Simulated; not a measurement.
# AlH3ClF: molecular dynamics (part 1 of 3)

System: AlH3ClF.
Method: RKS BLYP-D4/def2-SVP.

It belongs to a series of runs on one base structure; here: dynamics from the highest image of the converged band.

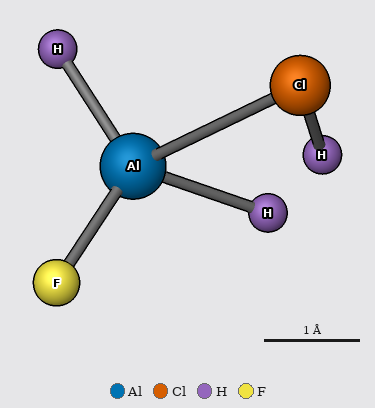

Figure 1. The starting structure (ball-and-stick view, seen at a tilt). Sticks mark near contacts. Bond lengths as drawn: Al–Cl 2.54 Å, Al–F 1.68 Å, Al–H 1.58 to 1.65 Å and Cl–H 1.41 Å.

**Input**
```yaml
crystal:
  periodic: [false, false, false]
  atoms:
    - { symbol: Al, position_ang: [0.051813, -0.413684, -0.126457] }
    - { symbol: Cl, position_ang: [-0.005125, 0.032737, 2.36946] }
    - { symbol: H, position_ang: [1.367086, 0.218257, -0.722537] }
    - { symbol: F, position_ang: [-1.457747, 0.057273, -0.699133] }
    - { symbol: H, position_ang: [0.062605, -1.928405, 0.533642] }
    - { symbol: H, position_ang: [0.012769, -1.231778, 1.745026] }
basis:
  gaussian: { orbitals: def2-SVP }
hamiltonian:
  xc: blyp
  dispersion: d4
md:
  timestep: 0.5
  n_steps: 200
  ensemble: nve
  temperature: 100.0
  initial_velocities: maxwell_boltzmann
  seed: 5771
```

Launched with:
```bash
dft run input.yaml --threads 1 --pin off --max-ram 2048MiB --backend cpu --events-out ev --progress --plain --runs-dir out
```

**Log**
```
Engine: dft, aarch64-unknown-linux-gnu
Functional definition: BLYP
  parameter beta = 0.0042
  parameter a = 0.04918
  parameter b = 0.132
  parameter c = 0.2533
  parameter d = 0.349
  exchange = b88_x(beta = beta)
  correlation = lyp_c(a = a, b = b, c = c, d = d)
710 factors; their error is unknown
mean field evaluation 1: about -21875.3002 eV, gradient 4.0e1 eV
mean field evaluation 2: about -21857.8512 eV, gradient 1.1e2 eV
mean field evaluation 4: about -21878.2280 eV, gradient 3.1e0 eV
mean field evaluation 8: about -21878.2161 eV, gradient 1.0e-1 eV
mean field -21878.21610781 eV, -804.0096123746 hartree, gradient 6.3e-5 eV, S^2 0.000000; 0 other end points of the search recorded, 0 dependent functions left out
the calculation of the forces begins
reference -21878.21641754 eV, -804.0096237568 hartree; 21, 21 occupied and 44, 44 virtual orbitals, 710 factors
md step     0: t =     0.00 fs  T =   100.0 K  F+E_penalty+E_count = -21878.41862890 eV  E_kin = 0.051704 eV  conserved = -21878.36692490 eV  (24 SCF iters)
these checks for a lower state are left out or cut short: starts, cluster_reference, orbital_swaps, neighbouring_geometries, increment
710 factors; their error is unknown
mean field evaluation 16: about -21878.2559 eV, gradient 3.4e-1 eV
mean field -21878.21529422 eV, -804.0095824756 hartree, gradient 2.6e-5 eV, S^2 0.000000; 0 other end points of the search recorded, 0 dependent functions left out
the calculation of the forces begins
reference -21878.21560404 eV, -804.0095938614 hartree; 21, 21 occupied and 44, 44 virtual orbitals, 710 factors
md step     1: t =     0.50 fs  T =    98.3 K  F+E_penalty+E_count = -21878.41772607 eV  E_kin = 0.050808 eV  conserved = -21878.36691790 eV  (28 SCF iters)
[... from here on the SCF iterations and repeated set-up lines of each step are left out, up to the last step ...]
md step     2: t =     1.00 fs  T =    93.5 K  F+E_penalty+E_count = -21878.41526961 eV  E_kin = 0.048368 eV  conserved = -21878.36690157 eV  (28 SCF iters)
md step     3: t =     1.50 fs  T =    86.3 K  F+E_penalty+E_count = -21878.41151322 eV  E_kin = 0.044635 eV  conserved = -21878.36687811 eV  (28 SCF iters)
md step     4: t =     2.00 fs  T =    77.3 K  F+E_penalty+E_count = -21878.40682583 eV  E_kin = 0.039976 eV  conserved = -21878.36685024 eV  (28 SCF iters)
md step     5: t =     2.50 fs  T =    67.4 K  F+E_penalty+E_count = -21878.40164803 eV  E_kin = 0.034827 eV  conserved = -21878.36682091 eV  (28 SCF iters)
md step     6: t =     3.00 fs  T =    57.3 K  F+E_penalty+E_count = -21878.39644509 eV  E_kin = 0.029652 eV  conserved = -21878.36679298 eV  (21 SCF iters)
md step     7: t =     3.50 fs  T =    48.1 K  F+E_penalty+E_count = -21878.39166121 eV  E_kin = 0.024892 eV  conserved = -21878.36676899 eV  (22 SCF iters)
md step     8: t =     4.00 fs  T =    40.5 K  F+E_penalty+E_count = -21878.38767828 eV  E_kin = 0.020927 eV  conserved = -21878.36675112 eV  (22 SCF iters)
md step     9: t =     4.50 fs  T =    34.9 K  F+E_penalty+E_count = -21878.38478171 eV  E_kin = 0.018041 eV  conserved = -21878.36674078 eV  (22 SCF iters)
md step    10: t =     5.00 fs  T =    31.7 K  F+E_penalty+E_count = -21878.38313614 eV  E_kin = 0.016397 eV  conserved = -21878.36673887 eV  (22 SCF iters)
md step    11: t =     5.50 fs  T =    31.0 K  F+E_penalty+E_count = -21878.38277183 eV  E_kin = 0.016026 eV  conserved = -21878.36674548 eV  (22 SCF iters)
md step    12: t =     6.00 fs  T =    32.5 K  F+E_penalty+E_count = -21878.38358352 eV  E_kin = 0.016824 eV  conserved = -21878.36675993 eV  (23 SCF iters)
md step    13: t =     6.50 fs  T =    35.9 K  F+E_penalty+E_count = -21878.38534206 eV  E_kin = 0.018561 eV  conserved = -21878.36678067 eV  (23 SCF iters)
md step    14: t =     7.00 fs  T =    40.4 K  F+E_penalty+E_count = -21878.38771877 eV  E_kin = 0.020913 eV  conserved = -21878.36680553 eV  (23 SCF iters)
md step    15: t =     7.50 fs  T =    45.4 K  F+E_penalty+E_count = -21878.39032105 eV  E_kin = 0.023489 eV  conserved = -21878.36683172 eV  (28 SCF iters)
md step    16: t =     8.00 fs  T =    50.1 K  F+E_penalty+E_count = -21878.39273709 eV  E_kin = 0.025881 eV  conserved = -21878.36685610 eV  (28 SCF iters)
md step    17: t =     8.50 fs  T =    53.6 K  F+E_penalty+E_count = -21878.39458582 eV  E_kin = 0.027710 eV  conserved = -21878.36687549 eV  (28 SCF iters)
md step    18: t =     9.00 fs  T =    55.5 K  F+E_penalty+E_count = -21878.39556701 eV  E_kin = 0.028680 eV  conserved = -21878.36688710 eV  (28 SCF iters)
md step    19: t =     9.50 fs  T =    55.3 K  F+E_penalty+E_count = -21878.39550494 eV  E_kin = 0.028616 eV  conserved = -21878.36688880 eV  (25 SCF iters)
md step    20: t =    10.00 fs  T =    53.2 K  F+E_penalty+E_count = -21878.39437960 eV  E_kin = 0.027499 eV  conserved = -21878.36688037 eV  (28 SCF iters)
md step    21: t =    10.50 fs  T =    49.3 K  F+E_penalty+E_count = -21878.39233510 eV  E_kin = 0.025473 eV  conserved = -21878.36686204 eV  (29 SCF iters)
md step    22: t =    11.00 fs  T =    44.2 K  F+E_penalty+E_count = -21878.38966704 eV  E_kin = 0.022830 eV  conserved = -21878.36683659 eV  (29 SCF iters)
md step    23: t =    11.50 fs  T =    38.6 K  F+E_penalty+E_count = -21878.38678081 eV  E_kin = 0.019973 eV  conserved = -21878.36680795 eV  (29 SCF iters)
md step    24: t =    12.00 fs  T =    33.6 K  F+E_penalty+E_count = -21878.38412953 eV  E_kin = 0.017349 eV  conserved = -21878.36678065 eV  (29 SCF iters)
md step    25: t =    12.50 fs  T =    29.7 K  F+E_penalty+E_count = -21878.38214088 eV  E_kin = 0.015381 eV  conserved = -21878.36675965 eV  (22 SCF iters)
md step    26: t =    13.00 fs  T =    27.8 K  F+E_penalty+E_count = -21878.38114429 eV  E_kin = 0.014396 eV  conserved = -21878.36674839 eV  (22 SCF iters)
md step    27: t =    13.50 fs  T =    28.2 K  F+E_penalty+E_count = -21878.38131661 eV  E_kin = 0.014568 eV  conserved = -21878.36674847 eV  (22 SCF iters)
md step    28: t =    14.00 fs  T =    30.7 K  F+E_penalty+E_count = -21878.38265592 eV  E_kin = 0.015897 eV  conserved = -21878.36675941 eV  (22 SCF iters)
md step    29: t =    14.50 fs  T =    35.2 K  F+E_penalty+E_count = -21878.38498916 eV  E_kin = 0.018210 eV  conserved = -21878.36677869 eV  (22 SCF iters)
md step    30: t =    15.00 fs  T =    41.0 K  F+E_penalty+E_count = -21878.38801067 eV  E_kin = 0.021208 eV  conserved = -21878.36680249 eV  (21 SCF iters)
md step    31: t =    15.50 fs  T =    47.4 K  F+E_penalty+E_count = -21878.39134170 eV  E_kin = 0.024515 eV  conserved = -21878.36682652 eV  (21 SCF iters)
md step    32: t =    16.00 fs  T =    53.7 K  F+E_penalty+E_count = -21878.39459700 eV  E_kin = 0.027750 eV  conserved = -21878.36684700 eV  (21 SCF iters)
md step    33: t =    16.50 fs  T =    59.2 K  F+E_penalty+E_count = -21878.39744445 eV  E_kin = 0.030583 eV  conserved = -21878.36686104 eV  (30 SCF iters)
md step    34: t =    17.00 fs  T =    63.4 K  F+E_penalty+E_count = -21878.39964903 eV  E_kin = 0.032781 eV  conserved = -21878.36686784 eV  (30 SCF iters)
md step    35: t =    17.50 fs  T =    66.2 K  F+E_penalty+E_count = -21878.40109258 eV  E_kin = 0.034225 eV  conserved = -21878.36686715 eV  (30 SCF iters)
md step    36: t =    18.00 fs  T =    67.5 K  F+E_penalty+E_count = -21878.40177498 eV  E_kin = 0.034915 eV  conserved = -21878.36686023 eV  (30 SCF iters)
md step    37: t =    18.50 fs  T =    67.6 K  F+E_penalty+E_count = -21878.40179602 eV  E_kin = 0.034947 eV  conserved = -21878.36684892 eV  (29 SCF iters)
md step    38: t =    19.00 fs  T =    66.7 K  F+E_penalty+E_count = -21878.40132685 eV  E_kin = 0.034491 eV  conserved = -21878.36683550 eV  (30 SCF iters)
md step    39: t =    19.50 fs  T =    65.3 K  F+E_penalty+E_count = -21878.40057591 eV  E_kin = 0.033754 eV  conserved = -21878.36682200 eV  (26 SCF iters)
md step    40: t =    20.00 fs  T =    63.7 K  F+E_penalty+E_count = -21878.39975581 eV  E_kin = 0.032946 eV  conserved = -21878.36681027 eV  (30 SCF iters)
md step    41: t =    20.50 fs  T =    62.4 K  F+E_penalty+E_count = -21878.39905417 eV  E_kin = 0.032253 eV  conserved = -21878.36680159 eV  (29 SCF iters)
md step    42: t =    21.00 fs  T =    61.5 K  F+E_penalty+E_count = -21878.39861168 eV  E_kin = 0.031815 eV  conserved = -21878.36679706 eV  (29 SCF iters)
md step    43: t =    21.50 fs  T =    61.3 K  F+E_penalty+E_count = -21878.39850669 eV  E_kin = 0.031710 eV  conserved = -21878.36679666 eV  (29 SCF iters)
md step    44: t =    22.00 fs  T =    61.8 K  F+E_penalty+E_count = -21878.39874993 eV  E_kin = 0.031949 eV  conserved = -21878.36680048 eV  (28 SCF iters)
md step    45: t =    22.50 fs  T =    62.8 K  F+E_penalty+E_count = -21878.39928487 eV  E_kin = 0.032477 eV  conserved = -21878.36680805 eV  (28 SCF iters)
md step    46: t =    23.00 fs  T =    64.2 K  F+E_penalty+E_count = -21878.39999578 eV  E_kin = 0.033177 eV  conserved = -21878.36681836 eV  (28 SCF iters)
md step    47: t =    23.50 fs  T =    65.5 K  F+E_penalty+E_count = -21878.40072218 eV  E_kin = 0.033892 eV  conserved = -21878.36683033 eV  (28 SCF iters)
md step    48: t =    24.00 fs  T =    66.6 K  F+E_penalty+E_count = -21878.40127780 eV  E_kin = 0.034435 eV  conserved = -21878.36684255 eV  (28 SCF iters)
md step    49: t =    24.50 fs  T =    67.0 K  F+E_penalty+E_count = -21878.40147386 eV  E_kin = 0.034620 eV  conserved = -21878.36685338 eV  (28 SCF iters)
md step    50: t =    25.00 fs  T =    66.3 K  F+E_penalty+E_count = -21878.40114500 eV  E_kin = 0.034284 eV  conserved = -21878.36686115 eV  (28 SCF iters)
md step    51: t =    25.50 fs  T =    64.4 K  F+E_penalty+E_count = -21878.40017567 eV  E_kin = 0.033311 eV  conserved = -21878.36686435 eV  (28 SCF iters)
md step    52: t =    26.00 fs  T =    61.2 K  F+E_penalty+E_count = -21878.39852446 eV  E_kin = 0.031663 eV  conserved = -21878.36686173 eV  (28 SCF iters)
md step    53: t =    26.50 fs  T =    56.8 K  F+E_penalty+E_count = -21878.39624290 eV  E_kin = 0.029390 eV  conserved = -21878.36685276 eV  (28 SCF iters)
md step    54: t =    27.00 fs  T =    51.5 K  F+E_penalty+E_count = -21878.39348433 eV  E_kin = 0.026647 eV  conserved = -21878.36683739 eV  (28 SCF iters)
md step    55: t =    27.50 fs  T =    45.8 K  F+E_penalty+E_count = -21878.39050049 eV  E_kin = 0.023683 eV  conserved = -21878.36681735 eV  (21 SCF iters)
md step    56: t =    28.00 fs  T =    40.3 K  F+E_penalty+E_count = -21878.38761905 eV  E_kin = 0.020825 eV  conserved = -21878.36679446 eV  (21 SCF iters)
md step    57: t =    28.50 fs  T =    35.7 K  F+E_penalty+E_count = -21878.38520756 eV  E_kin = 0.018435 eV  conserved = -21878.36677214 eV  (22 SCF iters)
md step    58: t =    29.00 fs  T =    32.6 K  F+E_penalty+E_count = -21878.38362135 eV  E_kin = 0.016867 eV  conserved = -21878.36675404 eV  (22 SCF iters)
md step    59: t =    29.50 fs  T =    31.7 K  F+E_penalty+E_count = -21878.38314633 eV  E_kin = 0.016403 eV  conserved = -21878.36674355 eV  (25 SCF iters)
md step    60: t =    30.00 fs  T =    33.3 K  F+E_penalty+E_count = -21878.38394633 eV  E_kin = 0.017203 eV  conserved = -21878.36674298 eV  (28 SCF iters)
md step    61: t =    30.50 fs  T =    37.3 K  F+E_penalty+E_count = -21878.38602687 eV  E_kin = 0.019274 eV  conserved = -21878.36675300 eV  (28 SCF iters)
md step    62: t =    31.00 fs  T =    43.4 K  F+E_penalty+E_count = -21878.38922499 eV  E_kin = 0.022453 eV  conserved = -21878.36677234 eV  (29 SCF iters)
md step    63: t =    31.50 fs  T =    51.1 K  F+E_penalty+E_count = -21878.39322915 eV  E_kin = 0.026431 eV  conserved = -21878.36679804 eV  (29 SCF iters)
md step    64: t =    32.00 fs  T =    59.6 K  F+E_penalty+E_count = -21878.39762608 eV  E_kin = 0.030800 eV  conserved = -21878.36682581 eV  (29 SCF iters)
md step    65: t =    32.50 fs  T =    67.9 K  F+E_penalty+E_count = -21878.40196617 eV  E_kin = 0.035115 eV  conserved = -21878.36685126 eV  (29 SCF iters)
md step    66: t =    33.00 fs  T =    75.4 K  F+E_penalty+E_count = -21878.40583292 eV  E_kin = 0.038963 eV  conserved = -21878.36687029 eV  (29 SCF iters)
md step    67: t =    33.50 fs  T =    81.3 K  F+E_penalty+E_count = -21878.40890529 eV  E_kin = 0.042025 eV  conserved = -21878.36688039 eV  (28 SCF iters)
md step    68: t =    34.00 fs  T =    85.3 K  F+E_penalty+E_count = -21878.41100084 eV  E_kin = 0.044120 eV  conserved = -21878.36688069 eV  (29 SCF iters)
md step    69: t =    34.50 fs  T =    87.5 K  F+E_penalty+E_count = -21878.41209508 eV  E_kin = 0.045224 eV  conserved = -21878.36687114 eV  (29 SCF iters)
md step    70: t =    35.00 fs  T =    87.9 K  F+E_penalty+E_count = -21878.41231943 eV  E_kin = 0.045466 eV  conserved = -21878.36685322 eV  (29 SCF iters)
md step    71: t =    35.50 fs  T =    87.2 K  F+E_penalty+E_count = -21878.41193854 eV  E_kin = 0.045109 eV  conserved = -21878.36682930 eV  (29 SCF iters)
md step    72: t =    36.00 fs  T =    86.1 K  F+E_penalty+E_count = -21878.41131479 eV  E_kin = 0.044513 eV  conserved = -21878.36680206 eV  (29 SCF iters)
md step    73: t =    36.50 fs  T =    85.3 K  F+E_penalty+E_count = -21878.41086646 eV  E_kin = 0.044092 eV  conserved = -21878.36677419 eV  (29 SCF iters)
md step    74: t =    37.00 fs  T =    85.6 K  F+E_penalty+E_count = -21878.41102521 eV  E_kin = 0.044277 eV  conserved = -21878.36674811 eV  (29 SCF iters)
md step    75: t =    37.50 fs  T =    87.9 K  F+E_penalty+E_count = -21878.41219697 eV  E_kin = 0.045471 eV  conserved = -21878.36672573 eV  (29 SCF iters)
md step    76: t =    38.00 fs  T =    92.9 K  F+E_penalty+E_count = -21878.41472982 eV  E_kin = 0.048021 eV  conserved = -21878.36670890 eV  (29 SCF iters)
md step    77: t =    38.50 fs  T =   100.9 K  F+E_penalty+E_count = -21878.41888809 eV  E_kin = 0.052189 eV  conserved = -21878.36669860 eV  (26 SCF iters)
md step    78: t =    39.00 fs  T =   112.4 K  F+E_penalty+E_count = -21878.42483544 eV  E_kin = 0.058140 eV  conserved = -21878.36669554 eV  (28 SCF iters)
md step    79: t =    39.50 fs  T =   127.5 K  F+E_penalty+E_count = -21878.43262429 eV  E_kin = 0.065924 eV  conserved = -21878.36670020 eV  (28 SCF iters)
md step    80: t =    40.00 fs  T =   146.0 K  F+E_penalty+E_count = -21878.44219065 eV  E_kin = 0.075478 eV  conserved = -21878.36671292 eV  (28 SCF iters)
md step    81: t =    40.50 fs  T =   167.5 K  F+E_penalty+E_count = -21878.45335234 eV  E_kin = 0.086618 eV  conserved = -21878.36673425 eV  (28 SCF iters)
md step    82: t =    41.00 fs  T =   191.6 K  F+E_penalty+E_count = -21878.46580677 eV  E_kin = 0.099042 eV  conserved = -21878.36676516 eV  (27 SCF iters)
md step    83: t =    41.50 fs  T =   217.2 K  F+E_penalty+E_count = -21878.47912435 eV  E_kin = 0.112317 eV  conserved = -21878.36680743 eV  (27 SCF iters)
md step    84: t =    42.00 fs  T =   243.4 K  F+E_penalty+E_count = -21878.49273308 eV  E_kin = 0.125869 eV  conserved = -21878.36686395 eV  (27 SCF iters)
md step    85: t =    42.50 fs  T =   268.8 K  F+E_penalty+E_count = -21878.50589284 eV  E_kin = 0.138955 eV  conserved = -21878.36693762 eV  (27 SCF iters)
md step    86: t =    43.00 fs  T =   291.4 K  F+E_penalty+E_count = -21878.51767507 eV  E_kin = 0.150648 eV  conserved = -21878.36702673 eV  (27 SCF iters, 3 dispersion substeps)
md step    87: t =    43.50 fs  T =   309.2 K  F+E_penalty+E_count = -21878.52699766 eV  E_kin = 0.159870 eV  conserved = -21878.36712732 eV  (27 SCF iters, 3 dispersion substeps)
md step    88: t =    44.00 fs  T =   320.2 K  F+E_penalty+E_count = -21878.53277184 eV  E_kin = 0.165548 eV  conserved = -21878.36722365 eV  (27 SCF iters, 3 dispersion substeps)
md step    89: t =    44.50 fs  T =   322.7 K  F+E_penalty+E_count = -21878.53414651 eV  E_kin = 0.166864 eV  conserved = -21878.36728205 eV  (27 SCF iters, 3 dispersion substeps)
md step    90: t =    45.00 fs  T =   316.6 K  F+E_penalty+E_count = -21878.53093818 eV  E_kin = 0.163686 eV  conserved = -21878.36725200 eV  (27 SCF iters, 3 dispersion substeps)
md step    91: t =    45.50 fs  T =   304.2 K  F+E_penalty+E_count = -21878.52437132 eV  E_kin = 0.157288 eV  conserved = -21878.36708311 eV  (27 SCF iters, 3 dispersion substeps)
md step    92: t =    46.00 fs  T =   292.1 K  F+E_penalty+E_count = -21878.51777671 eV  E_kin = 0.151006 eV  conserved = -21878.36677039 eV  (27 SCF iters, 3 dispersion substeps)
md step    93: t =    46.50 fs  T =   290.3 K  F+E_penalty+E_count = -21878.51649683 eV  E_kin = 0.150090 eV  conserved = -21878.36640723 eV  (27 SCF iters, 3 dispersion substeps)
md step    94: t =    47.00 fs  T =   309.8 K  F+E_penalty+E_count = -21878.52634300 eV  E_kin = 0.160165 eV  conserved = -21878.36617823 eV  (27 SCF iters, 3 dispersion substeps)
md step    95: t =    47.50 fs  T =   357.0 K  F+E_penalty+E_count = -21878.55083248 eV  E_kin = 0.184587 eV  conserved = -21878.36624581 eV  (28 SCF iters, 3 dispersion substeps)
md step    96: t =    48.00 fs  T =   429.9 K  F+E_penalty+E_count = -21878.58887140 eV  E_kin = 0.222263 eV  conserved = -21878.36660810 eV  (28 SCF iters, 3 dispersion substeps)
md step    97: t =    48.50 fs  T =   517.8 K  F+E_penalty+E_count = -21878.63483846 eV  E_kin = 0.267749 eV  conserved = -21878.36708933 eV  (25 SCF iters, 3 dispersion substeps)
md step    98: t =    49.00 fs  T =   606.8 K  F+E_penalty+E_count = -21878.68119063 eV  E_kin = 0.313714 eV  conserved = -21878.36747623 eV  (28 SCF iters, 3 dispersion substeps)
md step    99: t =    49.50 fs  T =   684.7 K  F+E_penalty+E_count = -21878.72167963 eV  E_kin = 0.354029 eV  conserved = -21878.36765108 eV  (28 SCF iters, 3 dispersion substeps)
md step   100: t =    50.00 fs  T =   745.9 K  F+E_penalty+E_count = -21878.75325979 eV  E_kin = 0.385645 eV  conserved = -21878.36761434 eV  (28 SCF iters, 3 dispersion substeps)
md step   101: t =    50.50 fs  T =   790.7 K  F+E_penalty+E_count = -21878.77626800 eV  E_kin = 0.408836 eV  conserved = -21878.36743180 eV  (28 SCF iters, 3 dispersion substeps)
md step   102: t =    51.00 fs  T =   824.6 K  F+E_penalty+E_count = -21878.79352629 eV  E_kin = 0.426343 eV  conserved = -21878.36718377 eV  (28 SCF iters, 3 dispersion substeps)
md step   103: t =    51.50 fs  T =   855.0 K  F+E_penalty+E_count = -21878.80902600 eV  E_kin = 0.442091 eV  conserved = -21878.36693469 eV  (27 SCF iters, 3 dispersion substeps)
md step   104: t =    52.00 fs  T =   889.6 K  F+E_penalty+E_count = -21878.82666369 eV  E_kin = 0.459942 eV  conserved = -21878.36672130 eV  (27 SCF iters, 3 dispersion substeps)
md step   105: t =    52.50 fs  T =   934.1 K  F+E_penalty+E_count = -21878.84950987 eV  E_kin = 0.482950 eV  conserved = -21878.36655973 eV  (27 SCF iters, 3 dispersion substeps)
md step   106: t =    53.00 fs  T =   992.5 K  F+E_penalty+E_count = -21878.87965644 eV  E_kin = 0.513188 eV  conserved = -21878.36646857 eV  (27 SCF iters, 3 dispersion substeps)
md step   107: t =    53.50 fs  T =  1067.0 K  F+E_penalty+E_count = -21878.91814524 eV  E_kin = 0.551672 eV  conserved = -21878.36647349 eV  (27 SCF iters, 3 dispersion substeps)
md step   108: t =    54.00 fs  T =  1157.2 K  F+E_penalty+E_count = -21878.96493253 eV  E_kin = 0.598329 eV  conserved = -21878.36660369 eV  (27 SCF iters, 3 dispersion substeps)
md step   109: t =    54.50 fs  T =  1260.9 K  F+E_penalty+E_count = -21879.01886503 eV  E_kin = 0.651926 eV  conserved = -21878.36693891 eV  (27 SCF iters, 3 dispersion substeps)
md step   110: t =    55.00 fs  T =  1369.9 K  F+E_penalty+E_count = -21879.07588625 eV  E_kin = 0.708313 eV  conserved = -21878.36757374 eV  (27 SCF iters, 3 dispersion substeps)
```

Time and hardware: the BLYP-D4/def2-SVP dynamics run behind this (6 atoms in its input) took 4.8 min of wall time on one thread of Arm Neoverse V1, with a peak memory of 0.11 GiB. The host was shared, and the program was a development build.
